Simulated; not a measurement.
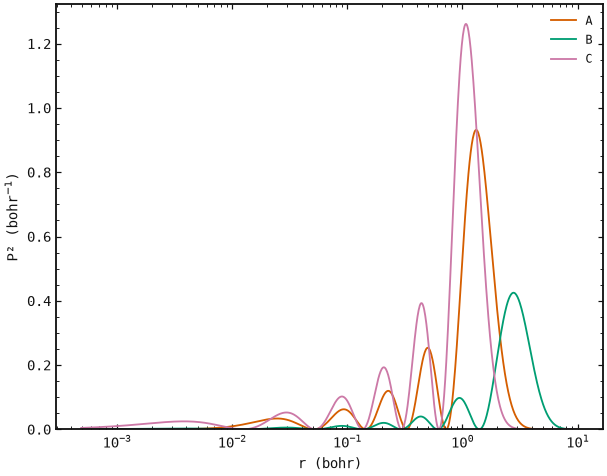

System: the lawrencium ion Lr⁺, configuration [Rn] 5f14 7s2. The calculation used the in-house radial solver at this level: scalar-relativistic Kohn-Sham, PBE, spin-polarised, spherical densities, finite nucleus.

The plot shows the radial probability densities P² of 6p, 6s and 7s.

> Which curve belongs to which orbital?

A is 6p; B is 7s; C is 6s. 6s: outer maximum at 1.07 bohr, ⟨r⟩ = 1.17 bohr, 5 nodes, eigenvalue −78.7 eV; 6p: outer maximum at 1.31 bohr, ⟨r⟩ = 1.50 bohr, 4 nodes, eigenvalue −37.8 eV; 7s: outer maximum at 2.77 bohr, ⟨r⟩ = 3.18 bohr, 6 nodes, eigenvalue −11.4 eV.

The run behind this took 0.39 s of wall time on one thread (processor not recorded).
